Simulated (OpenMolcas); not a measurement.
Excited-state calculation, with input and output: BSiH₅O (part 1 of 4)

BSiH₅O, SMILES OB[SiH3], computed with CASPT2/ANO-R1, sfX2C (OpenMolcas 26.06).

Some settings of this run were made unusual or wrong on purpose. The geometry comes from this level: GFN2-xTB.

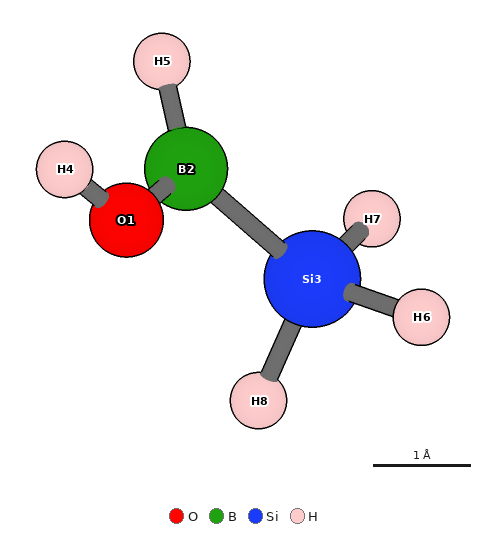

*The input geometry (ball-and-stick view, seen at a tilt; atoms are numbered from 1 in the order of the input).*

Bond lengths as drawn: B–H 1.19 Å, B–O 1.33 Å, B–Si 1.97 Å, H–O 0.96 Å and H–Si 1.47 Å.

**Input**
```
&GATEWAY
BASISSET
O.ANO-R1....
O1 -1.542120 0.468240 -0.735970 angstrom
End of Basis
BASISSET
B.ANO-R1....
B2 -0.222370 0.600970 -0.597350 angstrom
End of Basis
BASISSET
Si.ANO-R1....
Si3 0.656630 -0.611600 0.686170 angstrom
End of Basis
BASISSET
H.ANO-R1....
H4 -2.007610 1.042480 -1.347500 angstrom
H5 0.352830 1.427390 -1.231120 angstrom
H6 0.187700 -0.440460 2.070560 angstrom
H7 2.117150 -0.448220 0.763910 angstrom
H8 0.457790 -2.038800 0.391300 angstrom
End of Basis
RICD
FINITE
RX2C
&SEWARD
&RASSCF
FILEORB=$CurrDir/step2.RasOrb
SPIN=1
NACTEL=4 0 0
INACTIVE=14
RAS2=4
CIROOT=5 5 1
ORBLISTING=Nothing
ORBAPPEAR=Compact
&CASPT2
MULTISTATE=all
SHIFT=5
```

Hardware: 1 thread of Arm Neoverse V2, 24 GiB of memory available, shared host.

Launched with:
```bash
export MOLCAS_MEM=1860
pymolcas step11.input > step11.log
```

**The program's output**
```
--- Start Module: gateway ---

                                              &GATEWAY

                       available to each process: 1.9 GB of memory, 1 thread

++    Symmetry information:
      ---------------------

                    Character Table for C1

                             E
                    a        1  x, y, xy, Rz, z, xz, Ry, yz, Rx, I
--

++    Basis set information:
      ----------------------

      Basis set label: O.ANO-R...3S2P1D.

      Electronic valence basis set:
      ------------------
      Associated Effective Charge   8.000000 au
      Associated Actual Charge      8.000000 au
      Nuclear Model: Finite nucleus - Gaussian distribution
        Gaussian exponent, Xi/bohr**(-2):  5.86314E+08

      Shell  nPrim  nBasis  Cartesian Spherical Contaminant
         s      13       3        X
         p       8       2        X
         d       4       1                 X

      Basis set label: B.ANO-R...3S2P1D.

      Electronic valence basis set:
      ------------------
      Associated Effective Charge   5.000000 au
      Associated Actual Charge      5.000000 au
      Nuclear Model: Finite nucleus - Gaussian distribution
        Gaussian exponent, Xi/bohr**(-2):  7.11787E+08

      Shell  nPrim  nBasis  Cartesian Spherical Contaminant
         s      12       3        X
         p       7       2        X
         d       3       1                 X

      Basis set label: SI.ANO-R...4S3P1D.

      Electronic valence basis set:
      ------------------
      Associated Effective Charge  14.000000 au
      Associated Actual Charge     14.000000 au
      Nuclear Model: Finite nucleus - Gaussian distribution
        Gaussian exponent, Xi/bohr**(-2):  4.34677E+08

      Shell  nPrim  nBasis  Cartesian Spherical Contaminant
         s      16       4        X
         p      11       3        X
         d       7       1                 X

      Basis set label: H.ANO-R...2S1P.

      Electronic valence basis set:
      ------------------
      Associated Effective Charge   1.000000 au
      Associated Actual Charge      1.000000 au
      Nuclear Model: Finite nucleus - Gaussian distribution
        Gaussian exponent, Xi/bohr**(-2):  2.12482E+09

      Shell  nPrim  nBasis  Cartesian Spherical Contaminant
         s       7       2        X
         p       4       1        X
--

++    Molecular structure info:
      -------------------------

                    ************************************************
                    **** Cartesian Coordinates / bohr, angstrom ****
                    ************************************************

     Center  Label                x              y              z                     x              y              z
        1      O1              -2.914184       0.884845      -1.390782             -1.542120       0.468240      -0.735970
        2      B2              -0.420218       1.135669      -1.128828             -0.222370       0.600970      -0.597350
        3      SI3              1.240851      -1.155756       1.296673              0.656630      -0.611600       0.686170
        4      H4              -3.793833       1.970002      -2.546406             -2.007610       1.042480      -1.347500
        5      H5               0.666752       2.697376      -2.326480              0.352830       1.427390      -1.231120
        6      H6               0.354702      -0.832349       3.912791              0.187700      -0.440460       2.070560
        7      H7               4.000834      -0.847013       1.443581              2.117150      -0.448220       0.763910
        8      H8               0.865098      -3.852774       0.739450              0.457790      -2.038800       0.391300

                    ***************************************
                    *    InterNuclear Distances / bohr    *
                    ***************************************

               1 O1            2 B2            3 SI3           4 H4            5 H5            6 H6
    1 O1       0.000000
    2 B2       2.520198        0.000000
    3 SI3      5.352643        3.727310        0.000000
    4 H4       1.812957        3.753254        7.063120        0.000000
    5 H5       4.121153        2.248289        5.320099        4.524849        0.000000
    6 H6       6.462373        5.467314        2.780994        8.172193        7.175293        0.000000
    7 H7       7.671403        5.485801        2.781081        9.198500        6.155660        4.403578
    8 H8       6.423854        5.479695        2.779495        8.149061        7.234896        4.410620

               7 H7            8 H8
    7 H7       0.000000
    8 H8       4.400368        0.000000

                    *******************************************
                    *    InterNuclear Distances / angstrom    *
                    *******************************************

               1 O1            2 B2            3 SI3           4 H4            5 H5            6 H6
    1 O1       0.000000
    2 B2       1.333631        0.000000
    3 SI3      2.832497        1.972407        0.000000
    4 H4       0.959376        1.986136        3.737642        0.000000
    5 H5       2.180820        1.189743        2.815275        2.394447        0.000000
    6 H6       3.419740        2.893178        1.471639        4.324538        3.797002        0.000000
    7 H7       4.059531        2.902961        1.471684        4.867636        3.257435        2.330273
    8 H8       3.399357        2.899730        1.470845        4.312297        3.828542        2.333999

               7 H7            8 H8
    7 H7       0.000000
    8 H8       2.328574        0.000000

                    **************************************
                    *    Valence Bond Angles / degree    *
                    **************************************
                          Atom centers                 Phi
                      2 B2       1 O1       4 H4       119.13
                      1 O1       2 B2       5 H5       119.49
                      6 H6       3 SI3      7 H7       104.69
                      6 H6       3 SI3      8 H8       104.97
                      7 H7       3 SI3      8 H8       104.62

           ***************************************************************
           *              Valence Dihedral Angles / degree               *
           ***************************************************************
                    Atom centers                       Phi1     Phi2     Theta
           4 H4       1 O1       2 B2       5 H5        119.13   119.49     0.08
--

            Nuclear Potential Energy             93.16547376 au

--- Stop Module: gateway /rc=_RC_ALL_IS_WELL_ ---

--- Start Module: seward ---

                                              &SEWARD

                       available to each process: 1.9 GB of memory, 1 thread

               SEWARD will generate:
                  Multipole Moment integrals up to order  2
                  Kinetic Energy integrals
                  Nuclear Attraction integrals (finite nuclei - Gaussian type)
                  One-Electron Hamiltonian integrals
                  Velocity integrals
                  Relativistic X2C integrals
                  Orbital angular momentum around ( -0.2401  -0.1091   0.0473 )
                  Velocity quadrupole around ( -0.2401  -0.1091   0.0473 )
                  Atomic mean-field integrals
                  RI decomposed two-electron repulsion integrals stored Cholesky style
                   - acCD auxiliary basis
                   - CD Threshold:   1.00E-04

                   Integrals are discarded if absolute value <: 1.00E-14
                   Integral cutoff threshold is set to       <: 1.00E-16

            Nuclear Potential Energy             93.16547376 au

      Basis set specifications :
      Symmetry species         a
      Basis functions           71

--- Stop Module: seward /rc=_RC_ALL_IS_WELL_ ---
--- Module seward spent 1 second ---

--- Start Module: rasscf ---

                                              &RASSCF

                       available to each process: 1.9 GB of memory, 1 thread

      Header of the ONEINT file:
      --------------------------

      OrdInt status: non-squared

      Cartesian coordinates in angstrom:
      -----------------------------------------------------
      No.  Label        X            Y            Z
      -----------------------------------------------------
       1   O1        -1.54212000   0.46824000  -0.73597000
       2   B2        -0.22237000   0.60097000  -0.59735000
       3   SI3        0.65663000  -0.61160000   0.68617000
       4   H4        -2.00761000   1.04248000  -1.34750000
       5   H5         0.35283000   1.42739000  -1.23112000
       6   H6         0.18770000  -0.44046000   2.07056000
       7   H7         2.11715000  -0.44822000   0.76391000
       8   H8         0.45779000  -2.03880000   0.39130000
      -----------------------------------------------------
      Nuclear repulsion energy =   93.16547376

++    Wave function specifications:
      -----------------------------

      Number of closed shell electrons          28
      Number of electrons in active shells       4
      Max number of holes in RAS1 space          0
      Max nr of electrons in RAS3 space          0
      Number of inactive orbitals               14
      Number of active orbitals                  4
      Number of secondary orbitals              53
      Spin quantum number                      0.0
      State symmetry                             1
--

++    Orbital specifications:
      -----------------------

      Symmetry species                           1
                                                 a
      Frozen orbitals                            0
      Inactive orbitals                         14
      Active orbitals                            4
      RAS1 orbitals                              0
      RAS2 orbitals                              4
      RAS3 orbitals                              0
      Secondary orbitals                        53
      Deleted orbitals                           0
      Number of basis functions                 71
--

++    CI expansion specifications:
      ----------------------------

      Number of CSFs                            20
      Number of spin combinations               21
      Number of determinants                    36
      Number of root(s) required                 5
      Root chosen for geometry opt.              5
      CI roots used                              1     2     3     4     5
      weights                                0.200 0.200 0.200 0.200 0.200
      highest root included in the CI            5
      max. size of the explicit Hamiltonian     20
--

++    Optimization specifications:
      ----------------------------

      RASSCF algorithm: LK RI/DF
      Maximum number of macro iterations       200
      Maximum number of SX iterations          100
      Threshold for RASSCF energy            1.000E-08
      Threshold for max MO rotation          1.000E-01
      Threshold for max BLB element          1.000E-04
      Level shift parameter                  5.000E-01
      Make Quasi-Newton update
--

      The MO-coefficients are taken from the file:
      step2.RasOrb
      Title: RASSCF average (pseudo-natural) orbitals

      Total molecular charge    0.00

      ************************************************************************************************************************
      *                                            Wave function control section                                             *
      ************************************************************************************************************************

                                         RASSCF iterations: Energy and convergence statistics
                                         ----------------------------------------------------

          iter iter root      energy       change     param      element    value   shift minimum  type update hh:mm:ss
 Nr of preliminary CI iterations:   1
        1   1    3    0  -391.86221903    0.00E+00   1.03E-05   15  39 1  4.76E-06   0.36   0.00    SX    NO    0:00:00
        2   1    3    0  -391.86221903   -3.68E-10   8.78E-06   18  21 1  2.14E-06   0.36   0.00    SX    NO    0:00:00
        3   1    2    0  -391.86221903   -1.68E-10   7.39E-06   18  21 1  1.80E-06   0.36   0.00    SX    NO    0:00:00
        4   1    2    0  -391.86221903   -7.85E-11   6.20E-06   18  21 1  1.51E-06   0.36   0.00    SX    NO    0:00:00
      Convergence after  4 iterations
        5   1    2    0  -391.86221903   -4.69E-11   6.20E-06   18  21 1  1.27E-06   0.36   0.00    SX    NO    0:00:00

      ************************************************************************************************************************
                                                      Wave function printout:
                       occupation of active orbitals, and spin coupling of open shells (u,d: Spin up or down)
      ************************************************************************************************************************

      Note: transformation to natural orbitals
      has been made, which may change the order of the CSFs.

      printout of CI-coefficients larger than  0.05 for root  1
      energy=    -392.108786
      conf/sym  1111     Coeff  Weight
             1  2200  -0.99086 0.98181
             4  u2d0   0.11473 0.01316
            12  0220   0.06079 0.00370

      printout of CI-coefficients larger than  0.05 for root  2
      energy=    -391.882482
      conf/sym  1111     Coeff  Weight
             2  2ud0   0.99889 0.99779

      printout of CI-coefficients larger than  0.05 for root  3
      energy=    -391.796741
      conf/sym  1111     Coeff  Weight
             3  2u0d  -0.95533 0.91266
            10  udud   0.16553 0.02740
            15  uudd  -0.22905 0.05246
            18  0u2d  -0.08458 0.00715

      printout of CI-coefficients larger than  0.05 for root  4
      energy=    -391.769507
      conf/sym  1111     Coeff  Weight
             5  u20d  -0.99405 0.98813
            13  02ud  -0.09951 0.00990

      printout of CI-coefficients larger than  0.05 for root  5
      energy=    -391.753579
      conf/sym  1111     Coeff  Weight
             1  2200   0.12313 0.01516
             4  u2d0   0.97145 0.94371
            12  0220   0.19748 0.03900

      Natural orbitals and occupation numbers for root  1
      sym 1:   1.990889   1.997519   0.011405   0.000188

      Natural orbitals and occupation numbers for root  2
      sym 1:   1.999509   1.000910   0.999100   0.000480

      Natural orbitals and occupation numbers for root  3
      sym 1:   1.969639   0.974330   0.030378   1.025653

      Natural orbitals and occupation numbers for root  4
      sym 1:   1.002812   1.996618   0.003256   0.997315

      Natural orbitals and occupation numbers for root  5
      sym 1:   0.560159   1.996541   1.443028   0.000272

      ************************************************************************************************************************
      *                                                    Final results                                                     *
      ************************************************************************************************************************

++    Final optimization conditions:
      ------------------------------

      Average CI energy                            -391.86221903
      RASSCF energy for state  5                   -391.75357893
      Super-CI energy                                -0.00000000
      RASSCF energy change                           -0.00000000
      Max change in MO coefficients               7.906E-06
      Max non-diagonal density matrix element     6.202E-06
      Maximum BLB matrix element                  1.269E-06
      (orbital pair  18,  21 in symmetry   1)
      Norm of electronic gradient            2.245E-01
--

      Final state energy(ies):
      ------------------------

::    RASSCF root number  1 Total energy:   -392.10878626
::    RASSCF root number  2 Total energy:   -391.88248150
::    RASSCF root number  3 Total energy:   -391.79674103
::    RASSCF root number  4 Total energy:   -391.76950741
::    RASSCF root number  5 Total energy:   -391.75357893
      Von Neumann Entropy (Root   1) =  0.05211

      Mulliken population analysis for root number:  1
      -----------------------------------------------

++    Molecular charges:
      ------------------

      Mulliken charges per centre
      ---------------------------

                O1      B2      SI3     H4      H5      H6      H7      H8
      Total    8.4039  4.7944 14.2501  0.7376  0.9275  0.9606  0.9655  0.9604

      N-E     -0.4039  0.2056 -0.2501  0.2624  0.0725  0.0394  0.0345  0.0396

      Total electronic charge=   32.000000

      Total            charge=   -0.000000
--

      Expectation values of various properties for root number:  1
      -----------------------------------------------------------

++    Molecular properties:
      ---------------------
```

Cost: the OpenMolcas run behind this (8 atoms in its input) took 6.9 s (wall time) on one thread of Arm Neoverse V2. The machine was shared with other jobs, which can slow a run.
